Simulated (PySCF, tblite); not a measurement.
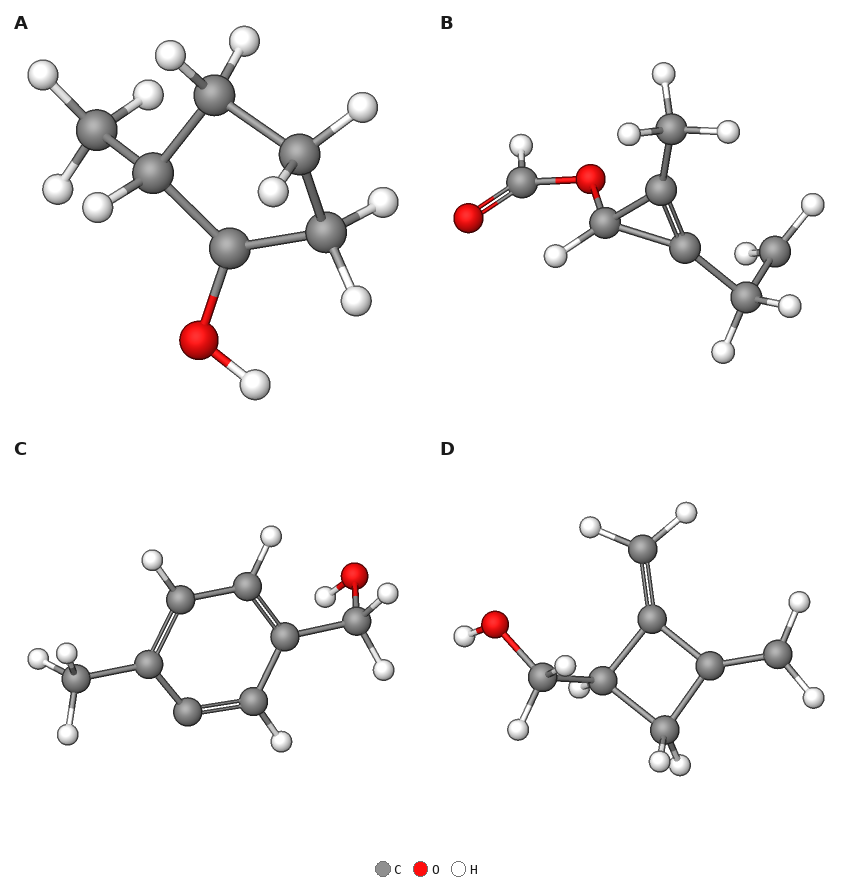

Source: calculation with PySCF and tblite.

```xyz
18
charge 1, multiplicity 2
C     0.2589    1.9122    0.4014
C     0.3446    0.7415   -0.2463
C     1.3933   -0.2380   -0.4942
C     2.6994   -0.2773   -0.1905
C     0.4431   -1.1600   -1.1970
C    -0.6764   -0.1422   -0.9101
C    -1.7739   -0.5995    0.1058
O    -2.6118    0.4317    0.4578
H    -0.7064    2.3268    0.6574
H     1.1309    2.4742    0.6973
H     3.1794    0.5129    0.3631
H     3.3250   -1.0821   -0.5433
H     0.6545   -1.3125   -2.2558
H     0.3350   -2.1409   -0.7350
H    -1.1657    0.2844   -1.7869
H    -2.3068   -1.4310   -0.3770
H    -1.2964   -0.9504    1.0248
H    -3.2353    0.6563   -0.2478
```

> Which panel shows the molecule in this file?

D. The file holds C7H10O(+), `C=C1[C]([CH2+])C[C@H]1CO`.

Wall time of the runs with 18 atoms in the input: PySCF, 72 s. They ran on one thread of various AMD EPYC and Intel Xeon processors. The hosts were shared, so the times are rough.
